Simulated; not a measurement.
## Simulated STM of W(110)-(2x1)-Li, hollow site

What would an STM show on W(110)-(2x1)-Li, hollow site at several biases?

Calculated with an electronic-structure code; plane-wave DFT, PBE-D3(BJ), built-in PAW, in the first sound run; inputs show where later runs differ.

## (1) The starting structure

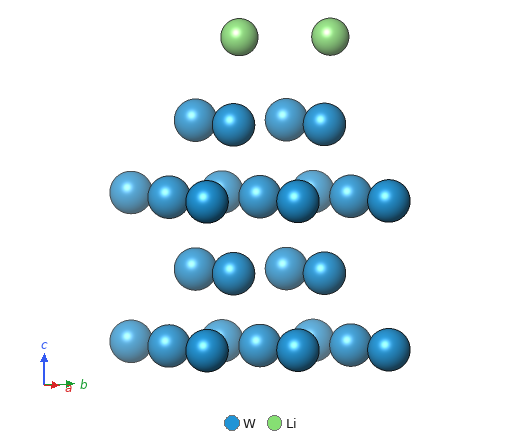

Start, viewed from the side, with the c axis up; tungsten blue, lithium green. 1×2×1 cells are drawn. Some periodic images of atoms are drawn too.

The cell holds 9 atoms: 8 W and 1 Li. Cell: a = 5.473 Å, b = 2.737 Å, c = 26.241 Å, α = 90.0°, β = 90.0°, γ = 70.5°. Vacuum lies along c.

## (2) Relaxing the slab

The structure is relaxed first, because levels and dipoles at a surface follow the positions of the outer atoms.

Contents of input.yaml:

```yaml
crystal:
  lattice:
    - [5.4732805519, 0.0, 0.0]
    - [0.9122134253, 2.5801291957, 0.0]
    - [0.0, 0.0, 26.2406403598]
  atoms:
    - { symbol: W, position: [0.0, 0.0, 0.3239250218] }
    - { symbol: W, position: [0.5, 0.0, 0.3239250218] }
    - { symbol: W, position: [0.25, 0.5, 0.4090775713] }
    - { symbol: W, position: [0.75, 0.5, 0.4090775713] }
    - { symbol: W, position: [0.0, 0.0, 0.4942301209] }
    - { symbol: W, position: [0.5, 0.0, 0.4942301209] }
    - { symbol: W, position: [0.25, 0.5, 0.5793826704] }
    - { symbol: W, position: [0.75, 0.5, 0.5793826704] }
    - { symbol: Li, position: [0.42, 0.84, 0.6760749782] }
kpoints:
  mp_grid: { grid: [6, 11, 1] }
hamiltonian:
  xc: pbe
  dispersion: d3bj
scf:
  occupations: { method: fermi_dirac, width: 0.1 }
  convergence: { dr2_threshold: 1.0e-08 }
efield:
  axis: 3
  dipole_correction: true
  ramp_position: 0.97
  ramp_width: 0.06
relax:
  f_tol: 0.015
  max_steps: 90
  constraints: [{ sites: [0, 1, 2, 3] }]
output:
  write_potential: true
  write_density: true
  volumetric_format: npy
```

Started as:

```sh
$ dft run input.yaml --threads 4 --pin off --max-ram 6144MiB --backend cpu --events-out ev --progress --plain --runs-dir out
```

Numbers of over 12 decimals in the logs are rounded to 6 here.

The program printed:

```text
Engine: dft, aarch64-unknown-linux-gnu
Pseudopotentials: kind: paw
Pseudopotential: W, paw, valence charge 14, recommended cutoff 420 eV (normal), W.paw
Pseudopotential: Li, paw, valence charge 3, recommended cutoff 420 eV (normal), Li.paw
Functional definition: PBE
  parameter kappa = 0.804
  parameter beta = 0.066725
  exchange = pbe_x(kappa = kappa, mu = beta*pi^2/3)
  correlation = pbe_c(beta = beta)
Crystal: 9 atoms, lattice volume = 370.564 Å³
Basis set: ecut = 420 eV, 7291 PW (Γ), exchange–correlation on 80×40×360 points (8 copies of the dense FFT grid, shifted against one another)
Bands: 69, of which v1, the nominal top of the filled ones, is band 58 counted from 1 (57 counted from 0)
Symmetry: 1 space group operations
Space group: P1 (ITA 1), of the structure as read, at distance tolerance 7.2e-5 Å
k-points: 34 of 66 (time reversal used)
Non-local potential: W, projectors of the file, l = 0: 3, l = 1: 2, l = 2: 2, l = 3: 1
Non-local potential: Li, projectors of the file, l = 0: 3, l = 1: 2, l = 2: 1
PAW form: soft (Blöchl's): semilocal exchange-correlation on the pseudo side does not see the compensation charge
PAW one-centre angular grid: W, 590 points (default); XC on 64 Gauss nodes
PAW one-centre angular grid: Li, 110 points (default); XC on 64 Gauss nodes
Initial density: superposition of atomic densities (neutral atoms: chi_scale 0, normalization atom), corrected by the library's trained network
Initial wavefunctions: pseudopotential atomic-orbital guess
Functional: x = pbe(κ = 0.804, μ = 0.219515), c = pbe(β = 0.066725)
SCF iter   1: F=—  HF=-83282.774098 eV  |F-HF|=—  |Δ(HF+E_count)|=         —  Δρ=1.23e-2  dr2=1.93e1  ethr=1.77e-3  p=0.319 e·Å  D=1.56e-1 V/Å  ΔV_dip=-4.09 eV  dr2_dipole=1.62e1  V_vac-E_F(+/−)=1.23/5.32 eV  ⟨swp⟩=10.3  Hψ=12215  notcnv=0
efield: sawtooth ramp at fractional position 0.9700 (set: `efield.ramp_position`, or a place that a band, a saddle search or an elastic batch's reference lends), width 0.0600; the density the first Hamiltonian is built on has a dipole p = 0.319 e·Å; the dipole correction subtracts the counter field D = 1.56e-1 V/Å, which shifts the + side's vacuum level by -4.09 eV against the − side's; the planar-averaged density in the ramp window peaks in size at 2.2e-5 e/Å³
preconditioner: auto → LDOS  [metal: Δε(μ)=0.004 eV  Ē_g=4.416 eV  σ=0.100 eV  W_gap=0.01  n_scr=48 (ndim 8)  ℏωp=13.5 eV  f_vac=0.549  D(μ)=7.23/eV (n_scr^D=36)  β→1.0]
SCF iter   2: F=—  HF=-83282.222421 eV  |F-HF|=—  |Δ(HF+E_count)|=   5.52e-1  Δρ=4.68e-3  dr2=4.68e-1  ethr=1.77e-3  p=0.201 e·Å  D=9.83e-2 V/Å  ΔV_dip=-2.58 eV  dr2_dipole=2.75e-2  V_vac-E_F(+/−)=2.29/4.87 eV  ⟨swp⟩=3.8  Hψ=3438  notcnv=0
SCF iter   3: F=—  HF=-83282.222544 eV  |F-HF|=—  |Δ(HF+E_count)|=   1.23e-4  Δρ=2.42e-3  dr2=9.51e-2  ethr=4.07e-4  p=0.190 e·Å  D=9.29e-2 V/Å  ΔV_dip=-2.44 eV  dr2_dipole=4.75e-3  V_vac-E_F(+/−)=2.45/4.89 eV  ⟨swp⟩=2.4  Hψ=3600  notcnv=0  defer=1
SCF iter   4: F=—  HF=-83282.212001 eV  |F-HF|=—  |Δ(HF+E_count)|=   1.05e-2  Δρ=6.46e-4  dr2=8.63e-3  ethr=8.27e-5  p=0.189 e·Å  D=9.22e-2 V/Å  ΔV_dip=-2.42 eV  dr2_dipole=8.17e-4  V_vac-E_F(+/−)=2.48/4.90 eV  ⟨swp⟩=2.1  Hψ=3628  notcnv=0
SCF iter   5: F=—  HF=-83282.211062 eV  |F-HF|=—  |Δ(HF+E_count)|=   9.39e-4  Δρ=1.57e-4  dr2=6.15e-4  ethr=7.50e-6  p=0.186 e·Å  D=9.06e-2 V/Å  ΔV_dip=-2.38 eV  dr2_dipole=7.59e-5  V_vac-E_F(+/−)=2.52/4.89 eV  ⟨swp⟩=2.6  Hψ=3495  notcnv=0
SCF iter   6: F=—  HF=-83282.211154 eV  |F-HF|=—  |Δ(HF+E_count)|=   9.24e-5  Δρ=5.15e-5  dr2=8.58e-5  ethr=5.35e-7  p=0.183 e·Å  D=8.94e-2 V/Å  ΔV_dip=-2.35 eV  dr2_dipole=1.00e-5  V_vac-E_F(+/−)=2.55/4.90 eV  ⟨swp⟩=2.4  Hψ=3235  notcnv=0
SCF iter   7: F=—  HF=-83282.211154 eV  |F-HF|=—  |Δ(HF+E_count)|=   2.50e-7  Δρ=2.44e-5  dr2=2.13e-5  ethr=7.46e-8  p=0.182 e·Å  D=8.89e-2 V/Å  ΔV_dip=-2.33 eV  dr2_dipole=3.92e-6  V_vac-E_F(+/−)=2.57/4.90 eV  ⟨swp⟩=2.2  Hψ=3030  notcnv=0
SCF iter   8: F=—  HF=-83282.211161 eV  |F-HF|=—  |Δ(HF+E_count)|=   6.31e-6  Δρ=1.13e-5  dr2=2.67e-6  ethr=1.85e-8  p=0.182 e·Å  D=8.87e-2 V/Å  ΔV_dip=-2.33 eV  dr2_dipole=4.63e-7  V_vac-E_F(+/−)=2.57/4.90 eV  ⟨swp⟩=2.2  Hψ=3024  notcnv=0
SCF iter   9: F=—  HF=-83282.210898 eV  |F-HF|=—  |Δ(HF+E_count)|=   2.63e-4  Δρ=4.21e-6  dr2=2.08e-7  ethr=2.32e-9  p=0.181 e·Å  D=8.86e-2 V/Å  ΔV_dip=-2.32 eV  dr2_dipole=3.49e-8  V_vac-E_F(+/−)=2.58/4.90 eV  ⟨swp⟩=2.5  Hψ=3447  notcnv=0
SCF iter  10: F=—  HF=-83282.210898 eV  |F-HF|=—  |Δ(HF+E_count)|=   5.47e-8  Δρ=1.79e-6  dr2=3.90e-8  ethr=1.81e-10  p=0.181 e·Å  D=8.86e-2 V/Å  ΔV_dip=-2.32 eV  dr2_dipole=9.41e-9  V_vac-E_F(+/−)=2.58/4.90 eV  ⟨swp⟩=3.5  Hψ=4946  notcnv=0
SCF iter  11: F=-83282.210898 eV  HF=-83282.210898 eV  |F-HF|=4.71e-9  |Δ(HF+E_count)|=   2.76e-8  Δρ=8.50e-7  dr2=8.90e-9  ethr=8.70e-12  p=0.181 e·Å  D=8.86e-2 V/Å  ΔV_dip=-2.32 eV  dr2_dipole=1.06e-9  V_vac-E_F(+/−)=2.58/4.90 eV  ⟨swp⟩=11.9  Hψ=18186  notcnv=0
SCF 1 converged in 11 iterations: F = -83282.210898 eV  dr2 = 8.90e-9
  greatest PAW one-centre occupation: 1.000 electrons in one spin orbital (limit 2), on the Li atom at site 8 (counted from 0), in its partial waves of l = 0
relax step   1: F+E_penalty+E_count = -83282.21089784 eV  Δ(F+E_penalty+E_count) = +0.000e0 eV  max|allowed force component| = 6.373e-1 eV/Å  Δτ_max = 0.0000 Å  (11 SCF iters, accepted)
Initial density: handed on by an earlier stage of this run
Initial wavefunctions: those handed on with the density
iter 1 solved again at ethr=1.13e-3 eV; its pass at ethr=3.10e-3 eV (dr2=1.30e0 eV) is discarded
SCF iter   1: F=—  HF=-83282.356640 eV  |F-HF|=—  |Δ(HF+E_count)|=         —  Δρ=5.07e-3  dr2=1.44e0  ethr=1.13e-3  p=0.181 e·Å  D=8.86e-2 V/Å  ΔV_dip=-2.32 eV  dr2_dipole=4.03e-1  V_vac-E_F(+/−)=2.63/4.95 eV  ⟨swp⟩=1.3  Hψ=7457  notcnv=0
efield: sawtooth ramp at fractional position 0.9700 (set: `efield.ramp_position`, or a place that a band, a saddle search or an elastic batch's reference lends), width 0.0600; the density the first Hamiltonian is built on has a dipole p = 0.181 e·Å; the dipole correction subtracts the counter field D = 8.86e-2 V/Å, which shifts the + side's vacuum level by -2.32 eV against the − side's; the planar-averaged density in the ramp window peaks in size at 2.2e-6 e/Å³
preconditioner: auto → LDOS  [metal: Δε(μ)=0.009 eV  Ē_g=4.490 eV  σ=0.100 eV  W_gap=0.02  n_scr=48 (ndim 8)  ℏωp=13.5 eV  f_vac=0.548  D(μ)=6.43/eV (n_scr^D=36)  β→1.0]
[...]
SCF iter   8: F=—  HF=-83282.372361 eV  |F-HF|=—  |Δ(HF+E_count)|=   1.53e-7  Δρ=1.57e-6  dr2=2.95e-8  ethr=1.02e-10  p=0.193 e·Å  D=9.41e-2 V/Å  ΔV_dip=-2.47 eV  dr2_dipole=1.98e-9  V_vac-E_F(+/−)=2.42/4.89 eV  ⟨swp⟩=3.3  Hψ=4973  notcnv=0
SCF iter   9: F=-83282.372361 eV  HF=-83282.372361 eV  |F-HF|=9.31e-10  |Δ(HF+E_count)|=   3.39e-8  Δρ=8.39e-7  dr2=7.57e-9  ethr=5.95e-12  p=0.193 e·Å  D=9.41e-2 V/Å  ΔV_dip=-2.47 eV  dr2_dipole=1.18e-11  V_vac-E_F(+/−)=2.42/4.89 eV  ⟨swp⟩=11.9  Hψ=17958  notcnv=0
SCF 3 converged in 9 iterations: F = -83282.372361 eV  dr2 = 7.57e-9
relax step   3: F+E_penalty+E_count = -83282.37236105 eV  Δ(F+E_penalty+E_count) = -6.173e-2 eV  max|allowed force component| = 1.197e-1 eV/Å  Δτ_max = 0.1987 Å  (9 SCF iters, accepted)
[...]
relax step   4: F+E_penalty+E_count = -83282.39870073 eV  Δ(F+E_penalty+E_count) = -2.634e-2 eV  max|allowed force component| = 1.359e-1 eV/Å  Δτ_max = 0.1949 Å  (9 SCF iters, accepted)
[...]
relax step   5: F+E_penalty+E_count = -83282.41431748 eV  Δ(F+E_penalty+E_count) = -1.562e-2 eV  max|allowed force component| = 3.910e-2 eV/Å  Δτ_max = 0.2000 Å  (9 SCF iters, accepted)
[...]
relax step   6: F+E_penalty+E_count = -83282.41682857 eV  Δ(F+E_penalty+E_count) = -2.511e-3 eV  max|allowed force component| = 6.543e-2 eV/Å  Δτ_max = 0.1788 Å  (10 SCF iters, accepted)
SCF iter   1: F=—  HF=-83282.418111 eV  |F-HF|=—  |Δ(HF+E_count)|=         —  Δρ=7.21e-4  dr2=1.51e-3  ethr=1.57e-5  p=0.191 e·Å  D=9.31e-2 V/Å  ΔV_dip=-2.44 eV  dr2_dipole=2.27e-4  V_vac-E_F(+/−)=2.45/4.89 eV  ⟨swp⟩=3.3  Hψ=4453  notcnv=0
efield: sawtooth ramp at fractional position 0.9700 (set: `efield.ramp_position`, or a place that a band, a saddle search or an elastic batch's reference lends), width 0.0600; the density the first Hamiltonian is built on has a dipole p = 0.191 e·Å; the dipole correction subtracts the counter field D = 9.31e-2 V/Å, which shifts the + side's vacuum level by -2.44 eV against the − side's; the planar-averaged density in the ramp window peaks in size at 2.7e-6 e/Å³
preconditioner: auto → LDOS  [metal: Δε(μ)=0.012 eV  Ē_g=4.527 eV  σ=0.100 eV  W_gap=0.03  n_scr=48 (ndim 8)  ℏωp=13.5 eV  f_vac=0.555  D(μ)=6.34/eV (n_scr^D=36)  β→1.0]
SCF iter   2: F=—  HF=-83282.417981 eV  |F-HF|=—  |Δ(HF+E_count)|=   1.31e-4  Δρ=1.86e-4  dr2=2.25e-4  ethr=1.31e-6  p=0.191 e·Å  D=9.32e-2 V/Å  ΔV_dip=-2.45 eV  dr2_dipole=5.13e-5  V_vac-E_F(+/−)=2.45/4.89 eV  ⟨swp⟩=2.3  Hψ=4233  notcnv=0
SCF iter   3: F=—  HF=-83282.417950 eV  |F-HF|=—  |Δ(HF+E_count)|=   3.05e-5  Δρ=5.10e-5  dr2=1.98e-5  ethr=1.95e-7  p=0.191 e·Å  D=9.31e-2 V/Å  ΔV_dip=-2.44 eV  dr2_dipole=2.61e-6  V_vac-E_F(+/−)=2.45/4.89 eV  ⟨swp⟩=2.4  Hψ=3931  notcnv=0
SCF iter   4: F=—  HF=-83282.417907 eV  |F-HF|=—  |Δ(HF+E_count)|=   4.34e-5  Δρ=1.88e-5  dr2=3.82e-6  ethr=1.72e-8  p=0.191 e·Å  D=9.31e-2 V/Å  ΔV_dip=-2.44 eV  dr2_dipole=1.38e-7  V_vac-E_F(+/−)=2.45/4.89 eV  ⟨swp⟩=3.0  Hψ=4530  notcnv=0
SCF iter   5: F=—  HF=-83282.417637 eV  |F-HF|=—  |Δ(HF+E_count)|=   2.70e-4  Δρ=7.25e-6  dr2=2.27e-7  ethr=3.32e-9  p=0.191 e·Å  D=9.31e-2 V/Å  ΔV_dip=-2.44 eV  dr2_dipole=1.34e-8  V_vac-E_F(+/−)=2.45/4.89 eV  ⟨swp⟩=2.7  Hψ=3982  notcnv=0
SCF iter   6: F=—  HF=-83282.417637 eV  |F-HF|=—  |Δ(HF+E_count)|=   9.37e-8  Δρ=2.22e-6  dr2=1.89e-8  ethr=1.97e-10  p=0.191 e·Å  D=9.31e-2 V/Å  ΔV_dip=-2.44 eV  dr2_dipole=2.72e-10  V_vac-E_F(+/−)=2.45/4.89 eV  ⟨swp⟩=3.0  Hψ=4843  notcnv=0
SCF iter   7: F=-83282.417637 eV  HF=-83282.417637 eV  |F-HF|=1.47e-9  |Δ(HF+E_count)|=   4.20e-8  Δρ=8.06e-7  dr2=5.35e-9  ethr=8.70e-12  p=0.191 e·Å  D=9.31e-2 V/Å  ΔV_dip=-2.44 eV  dr2_dipole=3.84e-11  V_vac-E_F(+/−)=2.45/4.89 eV  ⟨swp⟩=11.7  Hψ=17599  notcnv=0
SCF 7 converged in 7 iterations: F = -83282.417637 eV  dr2 = 5.35e-9
relax step   7: F+E_penalty+E_count = -83282.41763725 eV  Δ(F+E_penalty+E_count) = -8.087e-4 eV  max|allowed force component| = 1.410e-2 eV/Å  Δτ_max = 0.0282 Å  (7 SCF iters, accepted)
NSCF: frozen V_eff on 34 k-points
the band table was solved once a step of the walk had ended and its energy, with any forces and stress, was formed, with the checks that follow a solve (11193 applications of the Hamiltonian). They found nothing against the state; the energy, forces and stress were not computed again (output.eigenvalues in the input reference)
WARN: The output density's exchange-correlation potential varies sharply where the density is thin. Do not read a vacuum level from v_tot or v_xc, or from such a field of the output density. On a cell that repeats whose density bears no net charge and no dipole along the vacuum's axis use v_es (v_loc + v_h of the components); under efield.dipole_correction with no amplitude use v_es + v_field, which holds any externa [...]
SCF converged after 7 iterations
Free energy (F): -83282.417637 eV
Harris-Foulkes:  -83282.417637 eV  (|F-HF|=1.47e-9)
Internal energy: -83282.209385 eV  (E = F + TS)
E sigma→0 (E₀):  -83282.313511 eV
Entropy (-TS):   -0.208252 eV (-23.139 meV/atom)
Fermi energy:    5.627233 eV
Dipole field:    D = 0.093077 V/Å  (p = 0.190609 e·Å, saw-weighted, corrected)
Work function:   Φ+ = 2.4480 eV   Φ− = 4.8904 eV
Levels:          The Fermi level and band energies are counted from a zero that moves with the ramp; work functions are not
--- Per-component energies (eV) ---
  E_band       = -2608.272036
  E_kinetic    = 3610.434694
  E_local      = -162703.630725  (includes V_loc(G=0)·N_el)
  E_nonlocal   = -24.659813
  E_hartree    = 79712.008240
  E_xc         = -2138.812967
  E_vxc        = -1914.360760  (∫ρ·V_xc dr)
  E_paw        = -68521.007024  (= ΣΔE_a)
  E_vpaw       = -1012.202736  (= ΣTr[D̂ρ^β])
  E_aug_tail   = -0.000459  (compensation charges beyond the density's cutoff)
  E_efield     = 0.008871  (sawtooth field / dipole correction)
  E_vefield    = 12.124589  (∫n·V_field dr)
  E_ewald      = 66787.733609
  E_disp       = -4.283810  (pairwise vdW)
  E_smearing   = -0.208252  (= −TS)
  E_closure    = 0.000000  (closes the sum)
  Σ components = -83282.417637   (vs F -83282.417637, Δ=0.00e0)
--- Forces (eV/Å), atoms counted from 1 ---
  atom   1  W     -0.00009752     0.00038605     0.50914303
  atom   2  W      0.00012496    -0.00073595     0.52118392
  atom   3  W      0.01403086    -0.02954725    -0.51261738
  atom   4  W     -0.01445072     0.03074810    -0.51779858
  atom   5  W      0.00476996    -0.00052621    -0.00541802
  atom   6  W     -0.01410427    -0.00028146     0.00635939
  atom   7  W      0.00371416    -0.00082778     0.00715125
  atom   8  W      0.00802833     0.00001298    -0.00926735
  atom   9  Li    -0.00198776     0.00076987     0.00127036
  max |Σ_I F_I| component: 2.80e-5 eV/Å
--- Band table (eV; the first three rows and the last of 34) ---
  k-point 0: bands = [... 54 lower, 4.8396, 4.9519, 5.8214, 6.0618, 6.2326, 6.5187, 6.6220, 7.1713, ... 7 higher]
  k-point 1: bands = [... 54 lower, 4.7044, 5.0553, 5.4194, 5.5629, 5.6999, 6.3627, 6.4698, 6.8474, ... 7 higher]
  k-point 2: bands = [... 54 lower, 4.3483, 4.6140, 4.6882, 5.1322, 5.6525, 5.8231, 6.2362, 6.6407, ... 7 higher]
  k-point 33: bands = [... 54 lower, 4.8024, 4.8941, 5.0075, 5.4064, 5.8649, 5.9264, 6.2582, 6.8596, ... 7 higher]
--- Relaxed structure (7 steps of the walk, 7 accepted, 0 SCFs on fresh bases) ---
  F+E_penalty+E_count = -83282.41763725 eV   max|allowed force component| = 1.410e-2 eV/Å
  atoms:
    - { symbol: W, position: [0.0, 0.0, 0.323925] }
    - { symbol: W, position: [0.500000, 0.0, 0.323925] }
    - { symbol: W, position: [0.250000, 0.5, 0.4090775713] }
    - { symbol: W, position: [0.75, 0.5, 0.4090775713] }
    - { symbol: W, position: [-0.000127643, -7.372847539921214e-6, 0.494255] }
    - { symbol: W, position: [0.500073, 0.000107473, 0.494513] }
    - { symbol: W, position: [0.246467, 0.518526, 0.578241] }
    - { symbol: W, position: [0.752881, 0.481476, 0.578346] }
    - { symbol: Li, position: [0.499879, 1.000677, 0.661332] }
```

The job ended after 3 min (4 threads of Arm Neoverse V1, shared host; peak memory 1.2 GiB; 12 min of CPU time).

Step by step:

```
step  energy less that of the first step (eV)  largest force component (eV/Å)
   1                                   0.0000                          0.6373
   2                                  -0.0997                          0.4674
   3                                  -0.1615                          0.1197
   4                                  -0.1878                          0.1359
   5                                  -0.2034                          0.0391
   6                                  -0.2059                          0.0654
   7                                  -0.2067                          0.0141
```

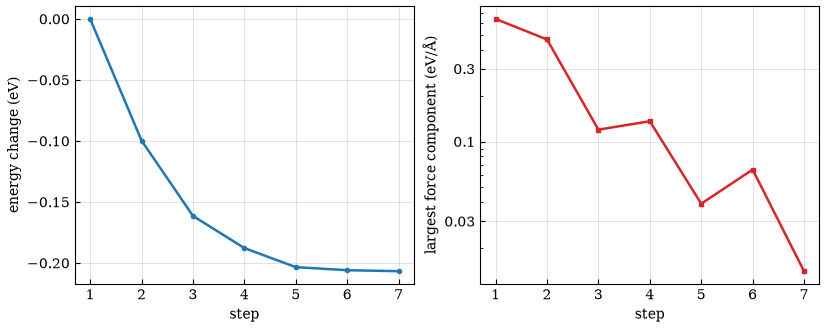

Energy and largest force along the relaxation.

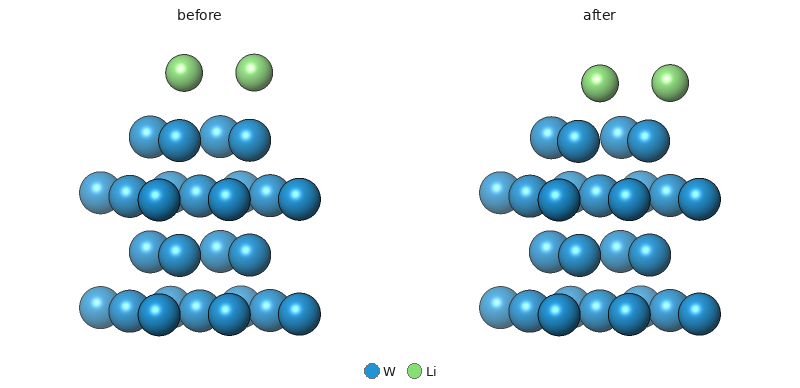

The structure before and after the relaxation, drawn at the same scale.

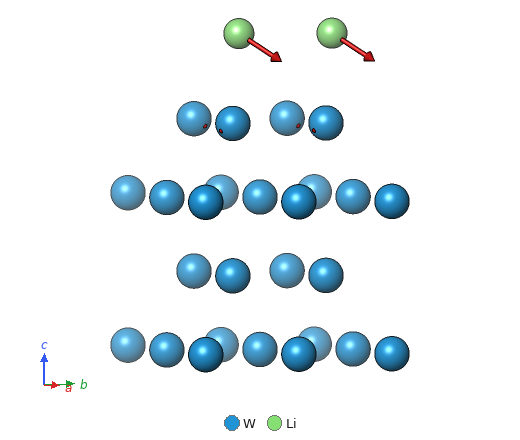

Displacements in the relaxation, exaggerated; the longest in the cell stands for 0.81 Å. 1×2×1 cells are drawn. Some periodic images of atoms are drawn too.

The atoms that moved most (Å):

```
atom      dx      dy      dz  length
 Li9   0.584   0.415  -0.387   0.814
  W7  -0.002   0.048  -0.030   0.056
  W8  -0.001  -0.048  -0.027   0.055
  W6   0.000   0.000   0.007   0.007
```

Numbers from this step:

```
energy at zero smearing        : -83282.3135 eV
work function, upper face      : 2.448 eV
work function, lower face      : 4.890 eV
dipole along the normal        : 0.1906 e·Å
step between the vacuum levels : -2.442 eV
```

The relaxation took 7 steps and lowered the energy by 0.21 eV; the largest force on the free atoms ends at 0.014 eV/Å.

The work function of the upper face is 2.45 eV.

(Part 1 of 3 ends here.)

[Logs are printed without paths, hosts, clocks, repeated set-up lines and the standing remarks that a program may print on its own settings, such as how far it seeks lower states.]

[Hosts, paths, dates, database ids (printed as entryN), source tags and the programs' standing remarks are cut or masked in the printed files.]
